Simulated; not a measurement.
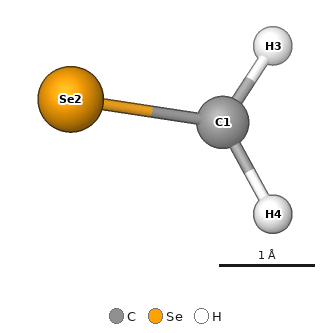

**Figure 1.** The structure (ball-and-stick view, seen at a tilt; atoms are numbered from 1 in the order of the input).

**Run report: CH₂Se, frequency calculation**

- system: CH₂Se, SMILES C=[Se]
- method: CCSD(T)/cc-pVDZ, RHF

The geometry was optimised with CCSD(T)/cc-pVDZ. Figures and captions count atoms from 1; the log counts them from 0 in places.

Input file
```yaml
crystal:
  periodic: [false, false, false]
  atoms:
    - symbol: C
      position_ang: [-0.131551, -0.027885, -0.069299]
    - symbol: Se
      position_ang: [1.407764, 0.298397, 0.741642]
    - symbol: H
      position_ang: [-0.596814, -1.026576, -0.055921]
    - symbol: H
      position_ang: [-0.679399, 0.756064, -0.616402]
basis:
  gaussian: {orbitals: cc-pVDZ}
correlation: {method: ccsd_t}
accuracy: high
scf: {omitted_lower_state_checks: [cluster_reference]}
phonons: {temperatures: {t_min: 298.15, t_max: 298.15, t_step: 1}}
```

Launched with:
```bash
dft run run.yaml --threads 1 --pin off --max-ram 3480MiB --events-out events.jsonl --progress --plain --runs-dir runs
```

What the program printed
```
Functional definition: HF
  name "HF"
  exchange = exact_x
  correlation = 0
these checks for a lower state are left out or cut short: cluster_reference
1077 factors; integrals over basis functions are off by at most 3.0e-9 eV
mean field evaluation 1: about -66362.4794 eV, gradient 1.1e1 eV
mean field evaluation 2: about -66362.6175 eV, gradient 1.1e1 eV
mean field evaluation 4: about -66363.1281 eV, gradient 2.8e0 eV
mean field evaluation 8: about -66363.1511 eV, gradient 6.3e-4 eV
mean field evaluation 16: about -66363.1511 eV, gradient 1.2e-8 eV
mean field -66363.15109320 eV, -2438.8008201158 hartree, gradient 1.2e-8 eV, S^2 0.000000; 0 other end points of the search recorded, 0 dependent functions left out; unrestricted orbitals would lower it
10 core orbitals not correlated: weight in the atoms' cores, before any rotation towards them, 1.000 or more for the frozen orbitals, at most 0.000 for the correlated occupied ones
reference -66363.15109320 eV, -2438.8008201158 hartree; 11, 11 occupied and 30, 30 virtual orbitals, 1077 factors
second order -7.36731896 eV of doubles, -0.00000000 eV of singles
cycle   1  -7.62460154 eV  change   -2.6e-1 eV  update   9.0e-2
cycle   2  -7.90647299 eV  change   -2.8e-1 eV  update   3.2e-2
cycle   3  -7.99674620 eV  change   -9.0e-2 eV  update   2.0e-2
cycle   4  -7.99070658 eV  change    6.0e-3 eV  update   5.9e-3
cycle   5  -7.99238308 eV  change   -1.7e-3 eV  update   2.2e-3
cycle   6  -7.99187032 eV  change    5.1e-4 eV  update   4.7e-4
cycle   7  -7.99186413 eV  change    6.2e-6 eV  update   1.2e-4
cycle   8  -7.99184492 eV  change    1.9e-5 eV  update   3.8e-5
cycle   9  -7.99183097 eV  change    1.4e-5 eV  update   9.3e-6
cycle  10  -7.99183197 eV  change   -1.0e-6 eV  update   2.3e-6
cycle  11  -7.99183288 eV  change   -9.1e-7 eV  update   6.9e-7
cycle  12  -7.99183241 eV  change    4.7e-7 eV  update   2.7e-7
cycle  13  -7.99183281 eV  change   -4.1e-7 eV  update   1.3e-7
cycle  14  -7.99183274 eV  change    7.1e-8 eV  update   5.5e-8
cycle  15  -7.99183275 eV  change   -1.1e-8 eV  update   2.9e-8
cycle  16  -7.99183177 eV  change    9.8e-7 eV  update   2.9e-7
cycle  17  -7.99183171 eV  change    6.2e-8 eV  update   1.2e-7
cycle  18  -7.99183149 eV  change    2.3e-7 eV  update   5.7e-8
cycle  19  -7.99183144 eV  change    4.1e-8 eV  update   1.9e-8
cycle  20  -7.99183143 eV  change    1.4e-8 eV  update   6.3e-9
cycle  21  -7.99183143 eV  change    2.4e-9 eV  update   1.7e-9
perturbative correction -0.32662245 eV, -0.0120031535 hartree
the calculation of the forces begins
these checks for a lower state are left out or cut short: starts, cluster_reference, orbital_swaps, neighbouring_geometries, increment
1077 factors; integrals over basis functions are off by at most 3.0e-9 eV
mean field -66363.15208142 eV, -2438.8008564320 hartree, gradient 8.1e-8 eV, S^2 0.000000; 0 other end points of the search recorded, 0 dependent functions left out; unrestricted orbitals would lower it
[... from here on the field's lines of each further geometry are left out, up to the last ...]
10 core orbitals not correlated: weight in the atoms' cores, before any rotation towards them, 1.000 or more for the frozen orbitals, at most 0.000 for the correlated occupied ones
reference -66363.15201876 eV, -2438.8008541295 hartree; 11, 11 occupied and 30, 30 virtual orbitals, 1077 factors
second order -7.36644035 eV of doubles, -0.00000000 eV of singles
cycle   1  -7.62389940 eV  change   -2.6e-1 eV  update   9.0e-2
cycle   2  -7.90568371 eV  change   -2.8e-1 eV  update   3.2e-2
cycle   3  -7.99588803 eV  change   -9.0e-2 eV  update   2.0e-2
cycle   4  -7.98983972 eV  change    6.0e-3 eV  update   5.9e-3
cycle   5  -7.99151231 eV  change   -1.7e-3 eV  update   2.2e-3
cycle   6  -7.99100210 eV  change    5.1e-4 eV  update   4.7e-4
cycle   7  -7.99099588 eV  change    6.2e-6 eV  update   1.2e-4
cycle   8  -7.99097635 eV  change    2.0e-5 eV  update   3.8e-5
cycle   9  -7.99096218 eV  change    1.4e-5 eV  update   9.3e-6
cycle  10  -7.99096317 eV  change   -9.9e-7 eV  update   2.3e-6
cycle  11  -7.99096424 eV  change   -1.1e-6 eV  update   6.8e-7
cycle  12  -7.99096375 eV  change    4.9e-7 eV  update   2.7e-7
cycle  13  -7.99096386 eV  change   -1.1e-7 eV  update   9.0e-8
cycle  14  -7.99096378 eV  change    7.5e-8 eV  update   3.5e-8
cycle  15  -7.99096316 eV  change    6.2e-7 eV  update   2.1e-7
cycle  16  -7.99096296 eV  change    2.0e-7 eV  update   8.8e-8
cycle  17  -7.99096286 eV  change    1.0e-7 eV  update   3.1e-8
cycle  18  -7.99096286 eV  change    2.9e-9 eV  update   7.5e-9
cycle  19  -7.99096285 eV  change    3.6e-9 eV  update   2.3e-9
cycle  20  -7.99096285 eV  change    1.2e-9 eV  update  6.6e-10
perturbative correction -0.32651520 eV, -0.0119992124 hartree
the calculation of the forces begins
these checks for a lower state are left out or cut short: starts, cluster_reference, orbital_swaps, neighbouring_geometries, increment
1077 factors; integrals over basis functions are off by at most 3.0e-9 eV
mean field -66363.15006271 eV, -2438.8007822457 hartree, gradient 8.1e-8 eV, S^2 0.000000; 0 other end points of the search recorded, 0 dependent functions left out; unrestricted orbitals would lower it
10 core orbitals not correlated: weight in the atoms' cores, before any rotation towards them, 1.000 or more for the frozen orbitals, at most 0.000 for the correlated occupied ones
reference -66363.15006271 eV, -2438.8007822457 hartree; 11, 11 occupied and 30, 30 virtual orbitals, 1077 factors
second order -7.36820103 eV of doubles, -0.00000000 eV of singles
cycle   1  -7.62530595 eV  change   -2.6e-1 eV  update   9.0e-2
cycle   2  -7.90726651 eV  change   -2.8e-1 eV  update   3.2e-2
cycle   3  -7.99760830 eV  change   -9.0e-2 eV  update   2.0e-2
cycle   4  -7.99157883 eV  change    6.0e-3 eV  update   5.9e-3
cycle   5  -7.99325664 eV  change   -1.7e-3 eV  update   2.2e-3
cycle   6  -7.99274371 eV  change    5.1e-4 eV  update   4.7e-4
cycle   7  -7.99273817 eV  change    5.5e-6 eV  update   1.2e-4
cycle   8  -7.99271719 eV  change    2.1e-5 eV  update   3.9e-5
cycle   9  -7.99270393 eV  change    1.3e-5 eV  update   9.3e-6
cycle  10  -7.99270510 eV  change   -1.2e-6 eV  update   2.3e-6
cycle  11  -7.99270596 eV  change   -8.6e-7 eV  update   6.8e-7
cycle  12  -7.99270542 eV  change    5.4e-7 eV  update   2.7e-7
cycle  13  -7.99270544 eV  change   -3.0e-8 eV  update   1.0e-7
cycle  14  -7.99270548 eV  change   -3.3e-8 eV  update   5.4e-8
cycle  15  -7.99270551 eV  change   -3.2e-8 eV  update   3.4e-8
cycle  16  -7.99270427 eV  change    1.2e-6 eV  update   2.6e-7
cycle  17  -7.99270415 eV  change    1.2e-7 eV  update   1.0e-7
cycle  18  -7.99270394 eV  change    2.1e-7 eV  update   4.9e-8
cycle  19  -7.99270392 eV  change    1.9e-8 eV  update   1.1e-8
cycle  20  -7.99270393 eV  change   -6.8e-9 eV  update   6.9e-9
cycle  21  -7.99270393 eV  change   -1.9e-9 eV  update   1.5e-9
perturbative correction -0.32673046 eV, -0.0120071228 hartree
the calculation of the forces begins
Total energy: -66371.46954708 eV, -2439.1065176572 hartree
Atom 0 at    -0.131551    -0.027885    -0.069299 Å, force    -0.000006    -0.000001    -0.000003 eV/Å
Atom 1 at     1.407764     0.298397     0.741642 Å, force     0.000014     0.000003     0.000007 eV/Å
Atom 2 at    -0.596814    -1.026576    -0.055921 Å, force    -0.000003    -0.000018     0.000004 eV/Å
Atom 3 at    -0.679399     0.756064    -0.616402 Å, force    -0.000005     0.000017    -0.000007 eV/Å
Dipole moment:    -0.241617    -0.051214    -0.127288 e Å
Vibrations: 864.93 923.62 928.00 1457.24 3108.68 3210.30 cm⁻¹, zero-point energy 0.650469 eV
Checks for a lower state left out: cluster_reference
```

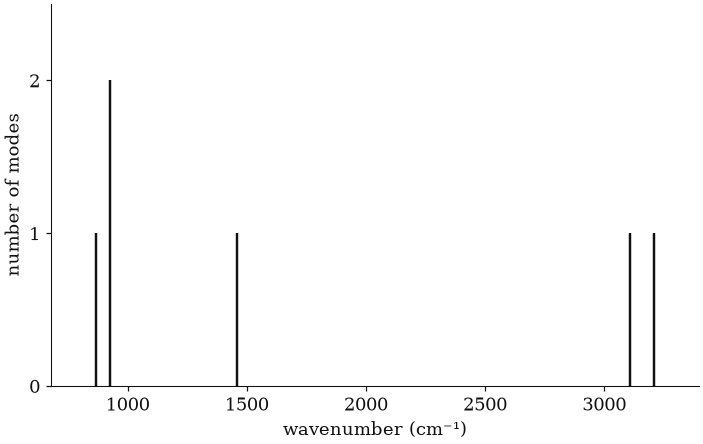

**Figure 2.** Harmonic vibrational wavenumbers from the force constants; neighbouring modes closer than 11 cm⁻¹ are counted in one stick. 6 modes from 865 to 3210 cm⁻¹, none imaginary.

Results in brief

- outcome: converged
- total energy: −2439.106518 hartree
- SCF energy: −2438.800820 hartree
- MP2 energy: −2439.071564 hartree
- CCSD energy: −2439.094515 hartree
- correlation energy: −0.305698 hartree
- (T) correction: −0.012003 hartree
- basis functions: 51
- largest force: 0.000 eV/Å
- T1 diagnostic: 0.016
- SCF solution under orbital rotations: stable within restricted orbitals
- zero-point energy: 0.023904 hartree
- wavenumbers, lowest and highest: 865 and 3210 cm⁻¹
- hardware: 1 thread of Arm Neoverse V1, 24 GiB of memory available, shared host
- wall time: 66 s
- peak memory: 0.21 GiB
